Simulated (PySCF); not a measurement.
# C3H4O3Si (SMILES O=C1OC=CO[SiH2]1): what the fields show

The calculation's input:

```
{"job": {"kind": "uv", "xc": "CAM-B3LYP", "basis": "def2-SVPD", "nstates": 8, "ntriplets": 3}, "charge": 0, "multiplicity": 1}
O     -1.512724     2.202836    -0.045934
C     -0.791507     1.238708    -0.022321
O      0.548005     1.460800     0.083898
C      1.471080     0.455001     0.121172
C      1.249372    -0.853213     0.062899
O      0.030376    -1.429895    -0.046529
Si    -1.376289    -0.585423    -0.122679
H      2.469609     0.852944     0.208387
H      2.061953    -1.561958     0.101251
H     -2.162841    -0.927088     1.053882
H     -1.981608    -0.850041    -1.419990
```

Command:

```sh
OMP_NUM_THREADS=1 python probes_run.py task.json out
```

Geometry: GFN2-xTB.

Theory: PySCF, CAM-B3LYP/def2-SVPD, SCF density, gas phase.

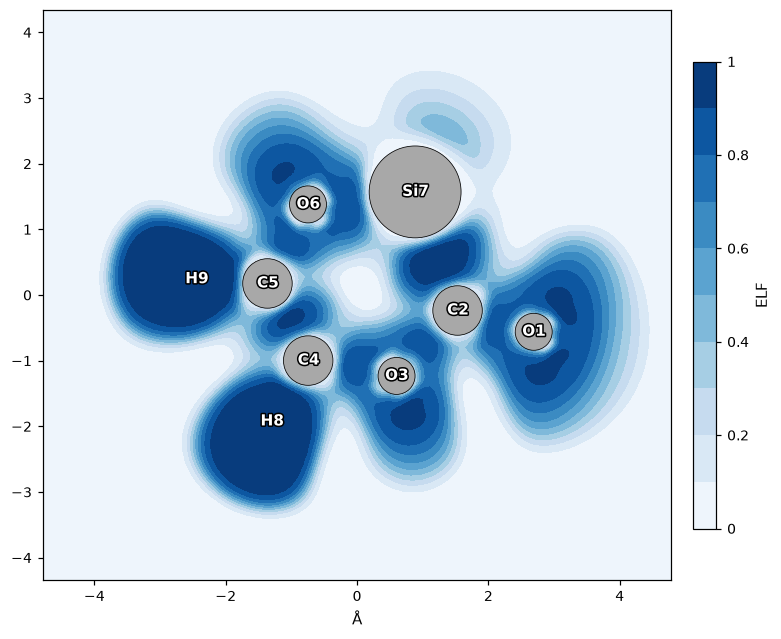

Figure 1. Electron localisation function on the plane of atoms C5, C4 and H8. Grey discs cover the atomic cores.

> What does the map show?

- The plane passes through O, C, Si and H nuclei.
- C–O (1.20 Å): the ELF peaks at about 0.85 between the atoms (a short, multiple covalent bond).
- C–C (1.33 Å): the ELF peaks at about 0.95 between the atoms (a short, multiple covalent bond).
- Si–O (1.64 Å): the ELF peaks at about 0.90 between the atoms: a shared but strongly polarised pair.
- C–Si (1.92 Å): the ELF peaks at about 1 between the atoms: a shared electron pair.
- C–H (1.08 Å): the ELF climbs to about 1 towards the hydrogen, as it does in any bond to H (a covalent bond by its length).
- The ELF also peaks beside O3, O1 and O6, away from the bonds: lone-pair regions.

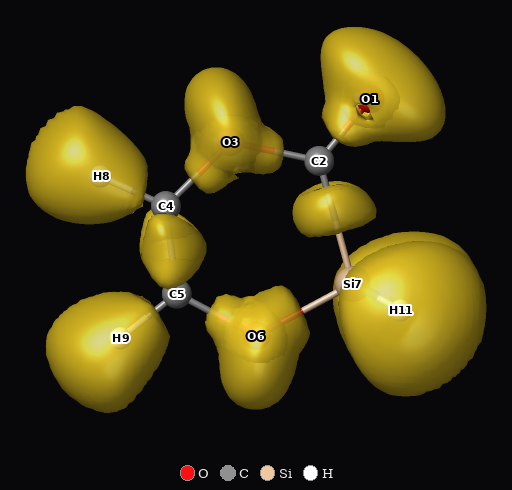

Figure 2. Isosurface of the ELF at 0.75 (yellow), seen at a tilt. Core shells and regions of very low density are left out.

> Where are the electrons localised?

The ELF exceeds this value in one region between bonded C–C atoms (shared pairs), one region between bonded C–Si atoms (shared pairs), four regions around hydrogen nuclei and three regions on O in which the atom's valence shell and bonds are merged.

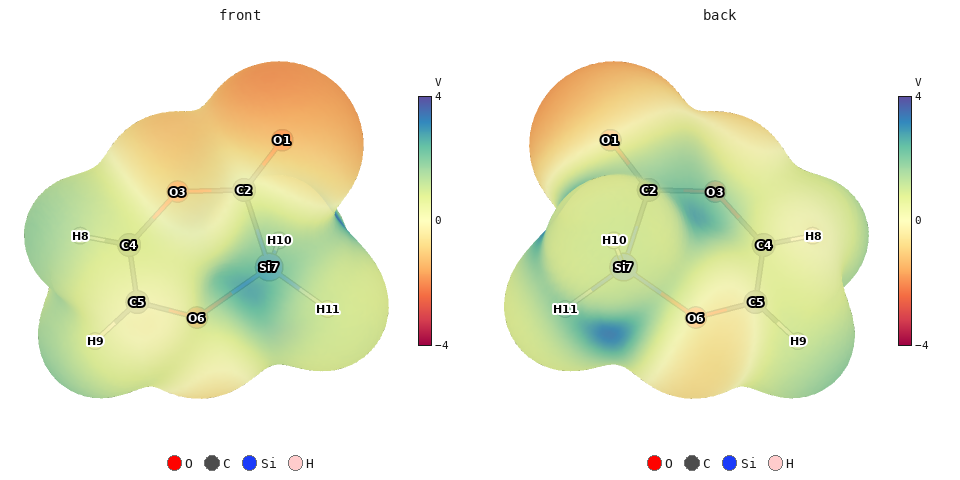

Figure 3. The molecular electrostatic potential painted on the density surface at 0.004 e/bohr³, seen from the front and from behind; the colour scale runs from red (negative) to blue (positive).

> Which sites attract a positive test charge, and which a negative one?

A positive charge is drawn to the negative regions and a negative charge to the positive ones. The most negative region (about −1.9 V) lies over O1, the most positive (about +3.2 V) over Si7. O1 is a likely acceptor of a hydrogen bond.

> What dipole moment does the calculation give?

Its dipole moment is 3.21 D.

The TDDFT CAM-B3LYP/def2-SVPD run behind this (11 atoms in its input) took 60 s on one thread of Arm Neoverse N1, with a peak memory of 0.77 GiB. The host was shared with other jobs, which can slow a run.
